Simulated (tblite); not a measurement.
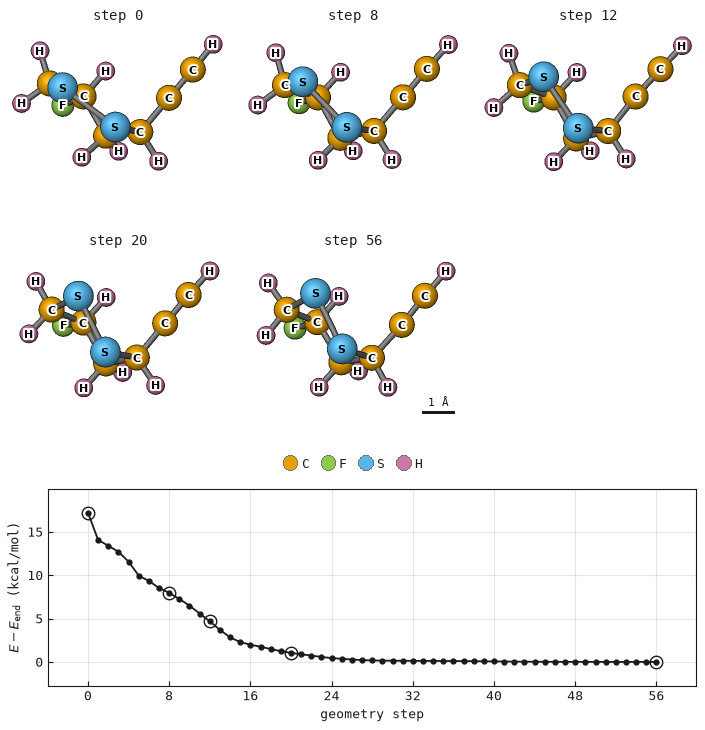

Frames of a relaxation of C₆H₇FS₂, marked on the history of the run. Style: ball-and-stick. Shown at a tilt.

Theory: tblite, GFN2-xTB geometry optimisation, gas phase. 

> Describe the path.

The largest move after the best rigid fit is that of an S atom, 0.86 Å. By element the largest moves are S 0.86 Å, H 0.63 Å, C 0.15 Å, F 0.12 Å. Among the contacts that change: S–S 2.142 → 2.030 Å, C–H 1.133 → 1.093 Å, C–C 1.483 → 1.523 Å, C–S 1.825 → 1.861 Å. Among the angles between lasting bonds that change: C–S–S 111.9° → 98.3°, C–S–S 105.0° → 99.2°, S–C–H 108.8° → 103.5°. Groups turn about C–S by about 45°, S–S by about 45°, C–C by about 25°. The energy falls by 17.2 kcal/mol in 56 geometry steps. Cost: 0.46 s on 1 thread of Arm Neoverse V1, on a shared host. From step 0 to 8: an S atom moves most (0.25 Å), energy −9.25 kcal/mol. From step 8 to 12: an S atom moves most (0.26 Å), energy −3.28 kcal/mol. From step 12 to 20: an H atom moves most (0.29 Å), energy −3.64 kcal/mol. From step 20 to 56: F and H atoms move most (0.14 Å), energy −1.05 kcal/mol.

```
step  E − E(0), kcal/mol
   0                0.00
   1               -3.16
   2               -3.81
   3               -4.51
   4               -5.65
   5               -7.27
   6               -7.88
   7               -8.69
   8               -9.25
   9               -9.96
  10              -10.72
  12              -12.54
  15              -14.93
  17              -15.47
  20              -16.17
  22              -16.49
  25              -16.86
  27              -17.01
  29              -17.07
  32              -17.09
  34              -17.10
  37              -17.12
  39              -17.14
  41              -17.17
  44              -17.20
  46              -17.21
  49              -17.21
  51              -17.22
  54              -17.22
  56              -17.22
```
